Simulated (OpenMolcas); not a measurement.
# SO2 (SMILES O=S=O): a chain of runs

We compute the energy (singlet SO2, HF/ANO-RCC-MB), then a single-point energy (singlet SO2, CASSCF(18,12)/ANO-RCC-VTZP), then the energy (singlet SO2, CASPT2(18,12)/ANO-RCC-VTZP), then a single-point energy (singlet SO2, CASPT2(18,12)/ANO-RCC-VTZP) of O2S. 

The results are computed with OpenMolcas 26.06.

## (1) The structure to begin with

SO2: 3 atoms, total charge 0, spin state singlet. SMILES: `O=S=O`. Geometry: relaxed at PBE0-D4/def2-TZVP.

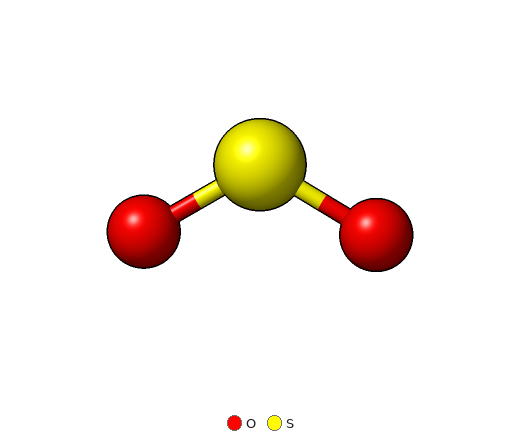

The structure, seen from a chosen angle (oxygen red, sulfur yellow).

## (2) The energy at HF/ANO-RCC-MB (DKH2) (run 1)

Input file step1.input:

```
>>> EXPORT MOLCAS_PRINT=2

&GATEWAY
 COORD
 3
 bohr
 O     -1.84138693     1.22057410    -0.86834805
 S      0.50931899     0.67535032     0.35298194
 O      1.33206795    -1.89592443     0.51536611
 BASIS=ANO-RCC-MB
 GROUP=NoSym

&SEWARD

&SCF
 PRORBITALS=1 1
```

On the command line:

```
$ export MOLCAS_MEM=1860
$ pymolcas step1.input > step1.log
```

Log (excerpt; [...] marks lines left out):

```text
--- Start Module: gateway ---
[...]
--- Stop Module: gateway /rc=_RC_ALL_IS_WELL_ ---
--- Start Module: seward ---
[...]
      Basis functions           19
--- Stop Module: seward /rc=_RC_ALL_IS_WELL_ ---
[...]
--- Start Module: scf ---
[...]
       Convergence after  10 Iterations
[...]
::    Total SCF energy                               -547.9312365394
[...]
      Total spin, S                                     0.0000000000
[...]
      Total electronic charge=   32.000000
      Total            charge=   -0.000000
[...]
      Dipole Moment (debye):
      Origin of the operator (angstrom)=    0.0673    0.0893    0.0467
                   X=  1.2220E+00               Y=  1.6203E+00               Z=  8.4690E-01           Total=  2.1991E+00
      Quadrupole Moment (debye*angstrom):
[...]
--- Stop Module: scf /rc=_RC_ALL_IS_WELL_ ---
[...]
```

Wall time 3.3 s (1 thread of AMD EPYC 7R43 (Zen 3), shared host); peak memory 0.37 GiB.

## (3) The energy at CASSCF(18,12)/ANO-RCC-VTZP (DKH2, RICD fitting) (run 2)

Input file step2.inp:

```
&GATEWAY
  Coord
  3
  bohr
  O     -1.84138693     1.22057410    -0.86834805
  S      0.50931899     0.67535032     0.35298194
  O      1.33206795    -1.89592443     0.51536611
  Basis
  ANO-RCC-MB
  Group
  NoSym

&SEWARD

&RASSCF
  FileOrb
  $CurrDir/step1.ScfOrb
  Spin
  1
  Nactel
  18 0 0
  Inactive
  7
  Ras2
  12
  OrbListing
  Nothing
>>> COPY $Project.RunFile RUNFIL1
>>> COPY $Project.RasOrb INPORB

&GATEWAY
  Coord
  3
  bohr
  O     -1.84138693     1.22057410    -0.86834805
  S      0.50931899     0.67535032     0.35298194
  O      1.33206795    -1.89592443     0.51536611
  Basis
  ANO-RCC-VTZP
  Group
  NoSym
  RICD

&SEWARD
>>> COPY $Project.RunFile RUNFIL2

&EXPBAS

&RASSCF
  FileOrb
  $Project.ExpOrb
  Spin
  1
  Nactel
  18 0 0
  Inactive
  7
  Ras2
  12
  OrbListing
  Nothing
```

On the command line:

```
$ export MOLCAS_MEM=1860
$ pymolcas step2.inp > step2.log
```

Log (excerpt; [...] marks lines left out):

```text
--- Start Module: gateway ---
[...]
--- Stop Module: gateway /rc=_RC_ALL_IS_WELL_ ---
[...]
      Basis functions           19
[...]
      Number of active orbitals                 12
[...]
      Spin quantum number                      0.0
[...]
      Active orbitals                           12
[...]
      Number of CSFs                         15730
[...]
      Number of root(s) required                 1
[...]
      Convergence after  5 iterations
[...]
      printout of CI-coefficients larger than  0.05 for root  1
      energy=    -548.121077
      conf/sym  111111111111     Coeff  Weight
             1  222222222000   0.92140 0.84898
             5  222222220200  -0.25234 0.06368
            16  222222u2dud0  -0.09824 0.00965
            21  222222u2udd0  -0.10510 0.01105
            36  222222022020  -0.06694 0.00448
            55  2222222udu0d  -0.07945 0.00631
[...]
      Natural orbitals and occupation numbers for root  1
      sym 1:   1.998620   1.998196   1.996705   1.988057   1.975941   1.989234   1.951058   1.961401   1.818115   0.210303
               0.063813   0.048556
[...]
::    RASSCF root number  1 Total energy:   -548.12107677
[...]
      Basis functions           94
[...]
--- Start Module: expbas ---
[...]
--- Stop Module: expbas /rc=_RC_ALL_IS_WELL_ ---
--- Start Module: rasscf ---
[...]
      Convergence after 13 iterations
[...]
      Natural orbitals and occupation numbers for root  1
      sym 1:   1.999156   1.999097   1.995798   1.987450   1.977558   1.988848   1.969539   1.976579   1.936567   0.089830
               0.044537   0.035043
[...]
::    RASSCF root number  1 Total energy:   -548.63013235
[...]
      Total electronic charge=   32.000000
      Total            charge=   -0.000000
[...]
      Dipole Moment (debye):
      Origin of the operator (angstrom)=    0.0673    0.0893    0.0467
                   X=  8.9160E-01               Y=  1.1823E+00               Z=  6.1793E-01           Total=  1.6046E+00
      Quadrupole Moment (debye*angstrom):
[...]
--- Stop Module: rasscf /rc=_RC_ALL_IS_WELL_ ---
[...]
```

It took 41 s on 1 thread of AMD EPYC 7R43 (Zen 3), shared host; peak memory 0.37 GiB.

Run 3 isn't shown in full; the table further down has it.

## (4) The distorted shape: a single-point energy at CASPT2(18,12)/ANO-RCC-VTZP (DKH2, RICD fitting, ipea shift 0.25 Eh, pt2 variant SS) (run 4)

Input file step4.input:

```
* O2S CASPT2

&GATEWAY
  COORD
  3
  angstrom
  O       -2.840329       1.078680      -1.428960
  S        0.269520       0.357380       0.186790
  O        0.704900      -1.003280       0.272720
  BASIS
  ANO-RCC-VTZP
  GROUP
  NoSym
  RICD

&SEWARD

&RASSCF
  FILEORB
  $CurrDir/step2.RasOrb
  SPIN
  1
  NACTEL
  18 0 0
  INACTIVE
  7
  RAS2
  12
  ORBLISTING
  Nothing

&CASPT2
  IMAGINARY
  0.2
```

On the command line:

```
$ export MOLCAS_MEM=1860
$ pymolcas step4.input > step4.log
```

Log (excerpt; [...] marks lines left out):

```text
--- Start Module: gateway ---
[...]
--- Stop Module: gateway /rc=_RC_ALL_IS_WELL_ ---
[...]
      Basis functions           94
[...]
--- Start Module: rasscf ---
[...]
      Number of active orbitals                 12
[...]
      Spin quantum number                      0.0
[...]
      Active orbitals                           12
[...]
      Number of CSFs                         15730
[...]
      Number of root(s) required                 1
[...]
      Convergence after 23 iterations
[...]
      printout of CI-coefficients larger than  0.05 for root  1
      energy=    -548.453707
      conf/sym  111111111111     Coeff  Weight
             1  222222222000  -0.37750 0.14251
             2  22222222ud00  -0.35031 0.12272
             5  222222220200   0.36467 0.13299
            13  222222u220d0  -0.07209 0.00520
            16  222222u2dud0   0.38655 0.14942
            21  222222u2udd0  -0.29818 0.08891
[...]
      Natural orbitals and occupation numbers for root  1
      sym 1:   1.999247   1.999959   1.998028   1.973813   1.973841   1.971018   1.103603   1.999992   1.035948   0.989726
               0.922175   0.032650
[...]
::    RASSCF root number  1 Total energy:   -548.45370663
[...]
      Total electronic charge=   32.000000
      Total            charge=   -0.000000
[...]
      Dipole Moment (debye):
      Origin of the operator (angstrom)=   -0.3993    0.1975   -0.1958
                   X= -3.4984E-01               Y=  1.2328E+00               Z= -5.3512E-02           Total=  1.2826E+00
      Quadrupole Moment (debye*angstrom):
[...]
--- Stop Module: rasscf /rc=_RC_ALL_IS_WELL_ ---
[...]
--- Start Module: caspt2 ---
[...]
      E2 (Variational):          -0.4869218264
      Total energy:            -548.9406284537
[...]
      Reference weight:           0.87736
[...]
::    CASPT2 Root  1     Total energy:   -548.94062845
[...]
--- Stop Module: caspt2 /rc=_RC_ALL_IS_WELL_ ---
[...]
```

Wall time 1.7 min (1 thread of AMD EPYC 7R43 (Zen 3), shared host); peak memory 0.1 GiB.

## (5) All runs side by side

| run | level | integral approximation | active rule | partner | energy (Eh) | dipole moment (D) of the reference | wall time |
| --- | --- | --- | --- | --- | --- | --- | --- |
| 1 | HF/ANO-RCC-MB (DKH2) | none | – | base | -547.931237 | 2.20 | 3.3 s |
| 2 | CASSCF(18,12)/ANO-RCC-VTZP (DKH2, RICD fitting) | RICD | full valence | base | -548.630132 | 1.60 | 41 s |
| 3 | CASPT2(18,12)/ANO-RCC-VTZP (DKH2, RICD fitting, ipea shift 0.25 Eh, pt2 variant SS) | RICD | full valence | base | -549.145355 | 1.60 | 37 s |
| 4 | CASPT2(18,12)/ANO-RCC-VTZP (DKH2, RICD fitting, ipea shift 0.25 Eh, pt2 variant SS) | RICD | full valence | O1–S2 3.58 Å | -548.940628 | 1.28 | 1.7 min |

## (6) Outcome

```
                                                         quantity          value
                                    distorted shape: total energy  -548.94063 Eh
                  distorted shape: dipole moment (CASSCF density)         1.28 D
energy change with the O1–S2 bond stretched from 1.431 to 3.578 Å       5.571 eV
```

**Reading.** With the O1–S2 bond stretched from 1.431 to 3.578 Å the energy rises by 5.57 eV (128 kcal/mol). The first shape isn't relaxed at this level, so the change isn't measured from a minimum. In run 1 the basis is minimal, so the values are rough. All runs together took 3.1 min, the longest 1.7 min.
